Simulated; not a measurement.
# Pt(100) / 4 layers LiH / Pd(100): current against voltage, part 2 of 2

Aim: the current through Pt(100) / 4 layers LiH / Pd(100) against voltage, with the density solved under bias.

unnamed code; plane-wave DFT, PBE+D3(BJ), PAW files; relaxation of a short slab with its lowest layers held; PAW set soft_1 (the session's first sound run).

So far. Step 2 (Relaxing the junction's middle): The largest force component on a free atom ends at 0.0063 eV/Å, under the tolerance of 0.03, after 8 steps.

## (3) Current against voltage

This step: plane-wave DFT, PBE, PAW files; density and current solved under bias between two reservoirs (Landauer), middle relaxed in a short slab, bulk layers laid on; PAW set soft_1.

System of this step: Pt(100) / 4 layers LiH / Pd(100). The cell holds 33 atoms: 13 Pt, 4 H, 4 Li and 12 Pd. Cell: a = 2.773 Å, b = 2.773 Å, c = 67.962 Å, α = 90.0°, β = 90.0°, γ = 90.0°. It derives from LiH and Pd and Pt. Regions: left lead, 13 atoms (13 Pt); barrier, 8 atoms (4 H and 4 Li); right lead, 12 atoms (12 Pd). Vacuum lies along c.

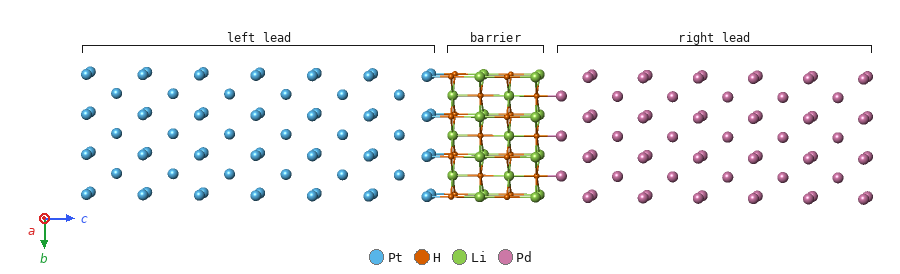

The cell of this step (platinum blue, hydrogen orange, lithium green, palladium pink). 1×3×1 cells are drawn. Some periodic images of atoms are drawn too.

Input file input.yaml:

```yaml
crystal:
  lattice:
    - [2.7731313745, 0.0, 0.0]
    - [0.0, 2.7731313745, 0.0]
    - [0.0, 0.0, 67.9618585209]
  atoms:
    - { symbol: Pt, position: [0.0, 0.0, 0.102998949] }
    - { symbol: Pt, position: [0.5, 0.5, 0.1318518974] }
    - { symbol: Pt, position: [0.0, 0.0, 0.1607048459] }
    - { symbol: Pt, position: [0.5, 0.5, 0.1895577943] }
    - { symbol: Pt, position: [0.0, 0.0, 0.2184107428] }
    - { symbol: Pt, position: [0.5, 0.5, 0.2472636912] }
    - { symbol: Pt, position: [0.0, 0.0, 0.2761166397] }
    - { symbol: Pt, position: [0.5, 0.5, 0.3049695881] }
    - { symbol: Pt, position: [0.0, 0.0, 0.3338225365] }
    - { symbol: Pt, position: [0.5, 0.5, 0.362675485] }
    - { symbol: Pt, position: [0.0, 0.0, 0.3915284334] }
    - { symbol: Pt, position: [0.5, 0.5, 0.4206431168] }
    - { symbol: Pt, position: [0.0, 0.0, 0.4508626245] }
    - { symbol: H, position: [0.0, 0.0, 0.4754926528] }
    - { symbol: Li, position: [0.5, 0.5, 0.4751698275] }
    - { symbol: H, position: [0.5, 0.5, 0.5036483833] }
    - { symbol: Li, position: [0.0, 0.0, 0.5048388901] }
    - { symbol: H, position: [0.0, 0.0, 0.5326474631] }
    - { symbol: Li, position: [0.5, 0.5, 0.5327564298] }
    - { symbol: H, position: [0.5, 0.5, 0.5610117987] }
    - { symbol: Li, position: [0.0, 0.0, 0.5618296939] }
    - { symbol: Pd, position: [0.5, 0.5, 0.5862850121] }
    - { symbol: Pd, position: [0.0, 0.0, 0.6154768795] }
    - { symbol: Pd, position: [0.5, 0.5, 0.6436292966] }
    - { symbol: Pd, position: [0.0, 0.0, 0.6717817138] }
    - { symbol: Pd, position: [0.5, 0.5, 0.6999341309] }
    - { symbol: Pd, position: [0.0, 0.0, 0.7280865481] }
    - { symbol: Pd, position: [0.5, 0.5, 0.7562389652] }
    - { symbol: Pd, position: [0.0, 0.0, 0.7843913824] }
    - { symbol: Pd, position: [0.5, 0.5, 0.8125437995] }
    - { symbol: Pd, position: [0.0, 0.0, 0.8406962167] }
    - { symbol: Pd, position: [0.5, 0.5, 0.8688486338] }
    - { symbol: Pd, position: [0.0, 0.0, 0.897001051] }
kpoints:
  mp_grid: { grid: [7, 7, 1] }
hamiltonian:
  xc: pbe
  pseudopotentials: { kind: paw, paw: { folder: soft_1 } }
scf:
  occupations: { method: fermi_dirac, width: 0.1 }
  max_iter: 80
output:
  current_voltage:
    leads: [[4, 6], [27, 29]]
    bias: [0.5, -0.5, 1.0, -1.0]
    kmesh: [20, 20]
    de: 0.036
    electrode_ends: [12, 21]
  write_potential: true
  write_density: true
  volumetric_format: npy
  elf: true
```

The run is started by

```
> dft run input.yaml --threads 4 --pin off --max-ram 15360MiB --backend cpu --events-out ev --progress --plain --runs-dir out
```

Numbers of over 12 decimals in the logs are rounded to 6 here.

The program printed:

```text
[...]
Crystal: 33 atoms, lattice volume = 522.644 Å³
Basis set: ecut = 420 eV, 10399 PW (Γ)
Bands: 280, of which v1, the nominal top of the filled ones, is band 233 counted from 1 (232 counted from 0)
Symmetry: 8 space group operations
[...]
k-points: 10 of 49
[...]
SCF iter   1: F=—  HF=-247433.042599 eV  |F-HF|=—  |Δ(HF+E_count)|=         —  Δρ=2.14e-1  dr2=2.85e4  ethr=3.10e-3  ⟨swp⟩=7.4  Hψ=11478  notcnv=0  defer=57
[...]
SCF iter  16: F=-247380.492555 eV  HF=-247380.492555 eV  |F-HF|=6.40e-8  |Δ(HF+E_count)|=   1.25e-8  Δρ=2.20e-6  dr2=6.99e-8  ethr=2.15e-11  ⟨swp⟩=12.5  Hψ=12349  notcnv=0
SCF 1 converged in 16 iterations: F = -247380.492555 eV  dr2 = 6.99e-8
[...]
bias +0 V, iteration  1: dr2 3.69e-1 eV, mean Fermi level 14.8959 eV
bias +0 V, iteration  2: dr2 3.09e-2 eV, mean Fermi level 14.8930 eV
bias +0 V, iteration  3: dr2 1.66e-2 eV, mean Fermi level 14.8973 eV
bias +0 V, iteration  4: dr2 1.43e-3 eV, mean Fermi level 14.8954 eV
bias +0 V, iteration  5: dr2 8.77e-4 eV, mean Fermi level 14.8964 eV
bias +0 V, iteration  6: dr2 4.95e-5 eV, mean Fermi level 14.8959 eV
bias +0 V, iteration  7: dr2 2.05e-5 eV, mean Fermi level 14.8961 eV
bias +0 V, iteration  8: dr2 1.92e-5 eV, mean Fermi level 14.8959 eV
bias +0 V, iteration  9: dr2 6.68e-7 eV, mean Fermi level 14.8960 eV
bias +0 V, iteration 10: dr2 1.89e-7 eV, mean Fermi level 14.8960 eV
bias +0 V, iteration 11: dr2 9.70e-8 eV, mean Fermi level 14.8960 eV
bias +0.5 V, iteration  1: dr2 2.84e3 eV, mean Fermi level 14.9443 eV
bias +0.5 V, iteration  2: dr2 2.95e2 eV, mean Fermi level 14.8913 eV
bias +0.5 V, iteration  3: dr2 8.60e0 eV, mean Fermi level 14.8878 eV
bias +0.5 V, iteration  4: dr2 1.90e-1 eV, mean Fermi level 14.8879 eV
bias +0.5 V, iteration  5: dr2 1.32e-1 eV, mean Fermi level 14.8861 eV
bias +0.5 V, iteration  6: dr2 1.30e-3 eV, mean Fermi level 14.8864 eV
bias +0.5 V, iteration  7: dr2 9.52e-4 eV, mean Fermi level 14.8862 eV
bias +0.5 V, iteration  8: dr2 1.19e-4 eV, mean Fermi level 14.8866 eV
bias +0.5 V, iteration  9: dr2 2.88e-5 eV, mean Fermi level 14.8864 eV
bias +0.5 V, iteration 10: dr2 8.22e-6 eV, mean Fermi level 14.8864 eV
bias +0.5 V, iteration 11: dr2 8.37e-7 eV, mean Fermi level 14.8864 eV
bias +0.5 V, iteration 12: dr2 2.50e-7 eV, mean Fermi level 14.8864 eV
bias +0.5 V, iteration 13: dr2 2.25e-8 eV, mean Fermi level 14.8864 eV
bias -0.5 V, iteration  1: dr2 4.83e-3 eV, mean Fermi level 14.9069 eV
bias -0.5 V, iteration  2: dr2 2.08e-3 eV, mean Fermi level 14.9045 eV
bias -0.5 V, iteration  3: dr2 2.89e-4 eV, mean Fermi level 14.9060 eV
bias -0.5 V, iteration  4: dr2 3.17e-5 eV, mean Fermi level 14.9053 eV
bias -0.5 V, iteration  5: dr2 2.45e-5 eV, mean Fermi level 14.9054 eV
bias -0.5 V, iteration  6: dr2 4.16e-6 eV, mean Fermi level 14.9052 eV
bias -0.5 V, iteration  7: dr2 5.53e-7 eV, mean Fermi level 14.9053 eV
bias -0.5 V, iteration  8: dr2 3.11e-7 eV, mean Fermi level 14.9052 eV
bias -0.5 V, iteration  9: dr2 4.39e-8 eV, mean Fermi level 14.9053 eV
bias +1 V, iteration  1: dr2 2.91e-2 eV, mean Fermi level 14.8770 eV
bias +1 V, iteration  2: dr2 2.52e-1 eV, mean Fermi level 14.8765 eV
bias +1 V, iteration  3: dr2 5.42e-2 eV, mean Fermi level 14.8762 eV
bias +1 V, iteration  4: dr2 6.66e-4 eV, mean Fermi level 14.8766 eV
bias +1 V, iteration  5: dr2 1.05e-3 eV, mean Fermi level 14.8754 eV
bias +1 V, iteration  6: dr2 1.57e-4 eV, mean Fermi level 14.8755 eV
bias +1 V, iteration  7: dr2 8.65e-5 eV, mean Fermi level 14.8754 eV
[...]
bias -1 V, iteration  1: dr2 9.77e-2 eV, mean Fermi level 14.9196 eV
bias -1 V, iteration  2: dr2 2.74e-2 eV, mean Fermi level 14.9147 eV
bias -1 V, iteration  3: dr2 5.59e-3 eV, mean Fermi level 14.9172 eV
bias -1 V, iteration  4: dr2 1.55e-3 eV, mean Fermi level 14.9151 eV
bias -1 V, iteration  5: dr2 3.80e-4 eV, mean Fermi level 14.9147 eV
bias -1 V, iteration  6: dr2 2.56e-4 eV, mean Fermi level 14.9140 eV
bias -1 V, iteration  7: dr2 3.38e-5 eV, mean Fermi level 14.9139 eV
bias -1 V, iteration  8: dr2 5.32e-6 eV, mean Fermi level 14.9139 eV
bias -1 V, iteration  9: dr2 2.73e-6 eV, mean Fermi level 14.9140 eV
bias -1 V, iteration 10: dr2 7.84e-7 eV, mean Fermi level 14.9140 eV
bias -1 V, iteration 11: dr2 1.06e-7 eV, mean Fermi level 14.9139 eV
bias -1 V, iteration 12: dr2 2.97e-8 eV, mean Fermi level 14.9139 eV
transmission: 330 of 3300 steps passed
transmission: 663 of 3300 steps passed
[...]
transmission: 3366 of 3366 steps passed
WARN: The output density's exchange-correlation potential varies sharply where the density is thin. Do not read a vacuum level from v_tot or v_xc, or from such a field of the output density. On a cell that repeats whose density bears no net charge and no dipole along the vacuum's axis use v_es (v_loc + v_h of the components); under efield.dipole_correction with no amplitude use v_es + v_field, which holds any externa [...]
SCF converged after 16 iterations
Free energy (F): -247380.492555 eV
[...]
Internal energy: -247379.032996 eV  (E = F + TS)
E sigma→0 (E₀):  -247379.762776 eV
Entropy (-TS):   -1.459560 eV (-44.229 meV/atom)
Fermi energy:    14.889642 eV
[...]
--- Band table (eV; the first three rows and the last of 10) ---
  k-point 0: bands = [... 229 lower, 14.4000, 14.4292, 14.5498, 14.5923, 14.6634, 14.6634, 14.6784, 14.7305, ... 43 higher]
  k-point 1: bands = [... 229 lower, 14.1893, 14.2684, 14.3487, 14.3968, 14.4037, 14.4175, 14.5492, 14.5908, ... 43 higher]
  k-point 2: bands = [... 229 lower, 14.2589, 14.4607, 14.4986, 14.6179, 14.6368, 14.6730, 14.7185, 14.7197, ... 43 higher]
  k-point 9: bands = [... 229 lower, 15.2129, 15.2431, 15.2436, 15.5129, 15.8098, 16.1575, 16.5933, 17.0740, ... 43 higher]
--- Current–voltage curve ---
  leads      : [4, 6] from 7.00 to 26.61 and [27, 29] from 41.83 to 60.96 Å, reservoirs outside 19.48 and 48.79
  electrodes : end at 30.64 and 39.85 Å
  density    : 320 bands, filled at a thermal energy of 1.000e-1 eV; current at 300 K
  bias (V)   current (A)   every other point   every other energy   edges, levels   drop (V)   electrons moved   misfit (meV)   iterations
        +0      0.0000e0            0.0000e0             0.0000e0        0.0000e0     +0.000            0.00e0           48.3   11
      +0.5     2.2446e-6           2.2679e-6            2.2455e-6       2.7537e-9     +0.493           4.35e-3           48.8   13
      -0.5    -2.4695e-6          -2.4736e-6           -2.4724e-6       2.8105e-8     -0.492          -4.49e-3           49.4   9
        +1     4.4573e-6           4.4592e-6            4.4579e-6       2.8461e-9     +0.987           8.45e-3           49.1   14
        -1    -5.2074e-6          -5.2194e-6           -5.2071e-6       3.0077e-8     -0.982          -9.22e-3           51.0   12
  At 0 V the conductance is 4.6665e-6 S, 6.0681e13 S/m².
```

Elapsed: 35 min, on 4 threads of Arm Neoverse V2, shared host; peak memory 4.4 GiB.

The column dr2 measures how far the density is from self-consistency, as an energy; F and HF (Harris–Foulkes) agree once it is small.

This step gave:

```
free energy                               : -247380.4926 eV
energy at zero smearing                   : -247379.7628 eV
Fermi energy                              : 14.89 eV
conductance at 0 V                        : 6.07e13 S/m²
conductance at 0 V per cell               : 0.06023 G₀
current at 0.5 V                          : 2.24e-6 A
voltage drop at 0.5 V                     : 0.4935 V
current at -0.5 V                         : -2.47e-6 A
voltage drop at -0.5 V                    : -0.4924 V
current at 1 V                            : 4.46e-6 A
voltage drop at 1 V                       : 0.9871 V
current at -1 V                           : -5.21e-6 A
voltage drop at -1 V                      : -0.9822 V
cell area                                 : 7.690 Å²
I/V at the lowest positive bias, per cell : 0.05794 G₀
```

Cell area 7.690 Å². The current through one cell, I by bias:

```csv
bias (V),"current through one cell, I (μA)"
-1.000,-5.21
-0.500,-2.47
0.000,0
0.500,2.24
1.000,4.46
```

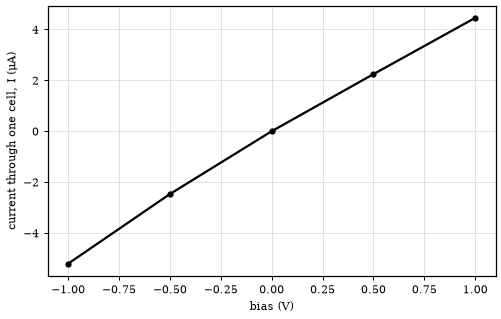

Current through one cell, I, plotted against bias.

Curves for up to five of the biases; the window between the two Fermi levels is ±V/2. Table of transmission per spin, zone mean by energy, zero at the mean Fermi level; read off at these points:

```csv
energy (eV),0 V,0.5 V,-0.5 V,1 V,-1 V
-0.7,-,-,-,0.0293,0.0253
-0.6,-,-,-,0.0312,0.0294
-0.5,-,0.0379,0.0379,0.0354,0.0387
-0.4,-,0.0377,0.0428,0.0390,0.0419
-0.3,-,0.0446,0.0462,0.0426,0.0479
-0.2,0.0503,0.0479,0.0490,0.0467,0.0531
-0.1,0.0546,0.0501,0.0572,0.0484,0.0575
0.0,0.0596,0.0579,0.0634,0.0553,0.0666
0.1,0.0668,0.0630,0.0692,0.0598,0.0712
0.2,0.0742,0.0695,0.0773,0.0666,0.0788
0.3,-,0.0777,0.0850,0.0739,0.0865
0.4,-,0.0867,0.0939,0.0810,0.0901
0.5,-,0.0963,0.103,0.0892,0.103
0.6,-,-,-,0.0984,0.112
0.7,-,-,-,0.110,0.122
```

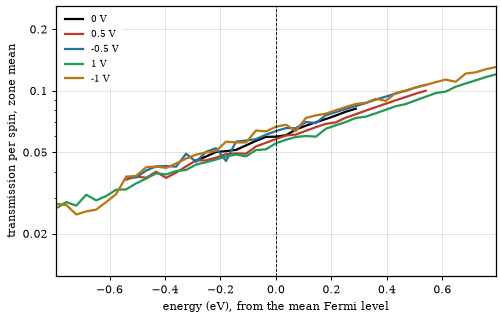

Transmission per spin, zone mean, plotted against energy.

The open channels of the leads at 0 V, zone mean by energy, zero at the Fermi level:

```csv
energy (eV),channels left,channels right
-0.288,2.32,2.34
-0.252,2.35,2.38
-0.216,2.39,2.51
-0.180,2.44,2.55
-0.144,2.35,2.39
-0.108,2.32,2.15
-0.072,2.26,1.93
-0.036,2.02,1.74
0.000,1.90,1.46
0.036,1.81,1.18
0.072,1.67,1.15
0.108,1.58,1.08
0.144,1.49,1.05
0.180,1.35,0.995
0.216,1.34,0.912
0.252,1.31,0.843
0.288,1.16,0.718
```

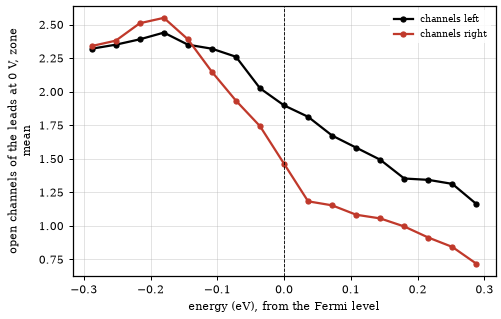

Open channels of the leads at 0 V, zone mean, plotted against energy.

The Hartree potential energy less that at 0 V, planar mean by z:

```csv
z (Å),0.5 V (eV),-0.5 V (eV),1 V (eV),-1 V (eV)
10,0.240,-0.240,0.479,-0.481
20,0.236,-0.236,0.471,-0.471
30,0.240,-0.241,0.479,-0.482
40,-0.261,0.260,-0.525,0.518
50,-0.256,0.254,-0.514,0.507
60,-0.259,0.259,-0.520,0.516
```

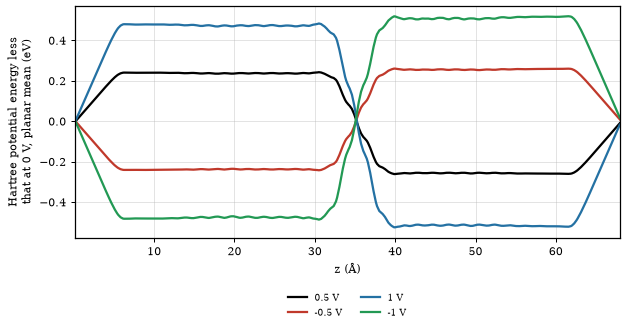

Hartree potential energy less that at 0 V, planar mean against z.

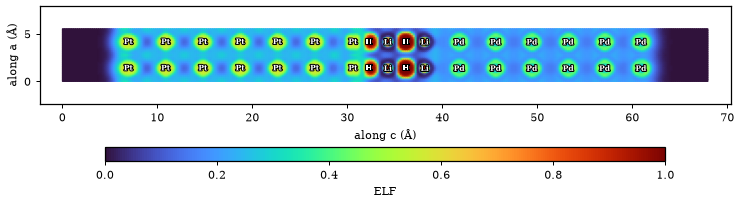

ELF in the ca plane at fractional y = 0.000, with atoms of Pt and H and Li and Pd within 0.2 Å of it. It is the smooth field of the valence electrons, not physical close to the nuclei. The map starts off the cell's origin, so that atoms lie inside it.

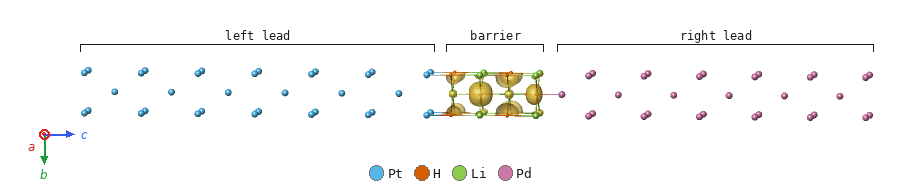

Surface of ELF = 0.85.

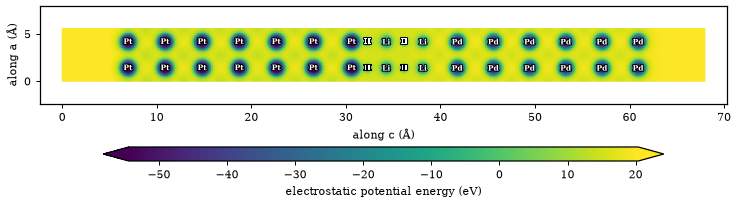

Electrostatic potential energy in the ca plane at fractional y = 0.000, with atoms of Pt and H and Li and Pd within 0.2 Å of it. With pseudopotentials it is smooth inside the atoms' cores, unlike the true potential. The map starts off the cell's origin, so that atoms lie inside it.

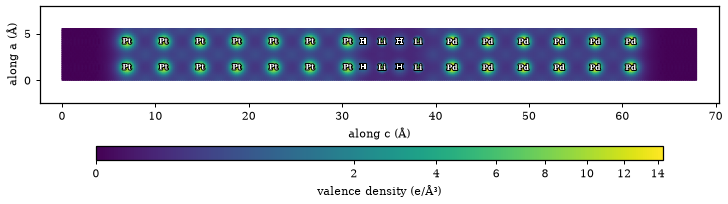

Valence density in the ca plane at fractional y = 0.000, with atoms of Pt and H and Li and Pd within 0.2 Å of it. It is the smooth field of the valence electrons, not physical close to the nuclei. The map starts off the cell's origin, so that atoms lie inside it. The colour scale is stretched toward low values.

The biased cycles converged, and the potential of a lead differs from one period to the next by at most 51 meV, more than the few hundredths of an eV wanted.

By hand: at 1 V the transmission averages 0.0574 per spin between −V/2 and V/2, so I ≈ G0 T V = 7.748×10⁻⁵ S × 0.0574 × 1 V = 4.4e-6 A, against 4.5e-6 A from the program's sum.

## (4) Slope of the curve

This step: plane-wave DFT, PBE, PAW files; density and current solved under bias between two reservoirs (Landauer), differences of the sweep; PAW set soft_1.

Table of dI/dV by differences by bias:

```csv
bias (V),dI/dV by differences (G0 a cell)
-0.750,0.0707
-0.250,0.0637
0.250,0.0579
0.750,0.0571
```

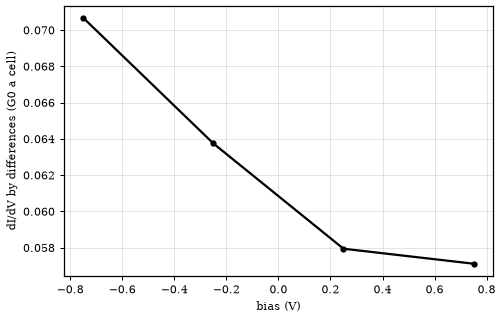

dI/dV by differences against bias.

Rectification, by row:

```csv
|V| (V),I(+V) / |I(-V)|
0.5,0.9089
1,0.856
```

## (5) Results

```json
{"conductance at 0 V": "6.1e13 S/m²", "current density at -1 V": "-6.77e13 A/m²", "current density at -0.5 V": "-3.21e13 A/m²", "current density at 0.5 V": "2.92e13 A/m²", "current density at 1 V": "5.80e13 A/m²", "voltage drop at 1 V": "0.987 V"}
```

The junction passes 5.8e13 A/m² at 1 V and has a conductance of 6.1e13 S/m² at 0 V. With 0.060 G0 per surface cell the junction lies between tunnelling and contact. 98.7 % of the bias falls between the cuts in the two leads at 1 V, the rest at the reservoirs. From 0.5 to 1 V in size, I/V changes by a factor of 0.99 on the positive branch (near linear) and 1.1 on the negative one (near linear). At ±1 V the current is 1.2 times larger when the upper lead has the higher Fermi level, and the half mesh gives the same sense (1.2). The leads' potential fails to repeat by up to 51 meV, more than the few hundredths of an eV wanted. On every other k-point the current differs by up to 1.0 % (at 0.5 V), a sign, though no proof, that the mesh serves. A semilocal functional makes the barrier's gap too small, which is expected to leave the current too high. Spin-orbit coupling is left out, which matters for Pt. The LiH is strained by -3.9 % in plane. Pd(100) is stretched by 0.82 % in plane to fit Pt(100), at its own atomic volume.

[Logs are printed without paths, hosts, clocks, repeated set-up lines and the standing remarks that a program may print on its own settings, such as how far it seeks lower states.]

[Hosts, paths, dates, database ids (printed as entryN), source tags and the programs' standing remarks are cut or masked in the printed files.]
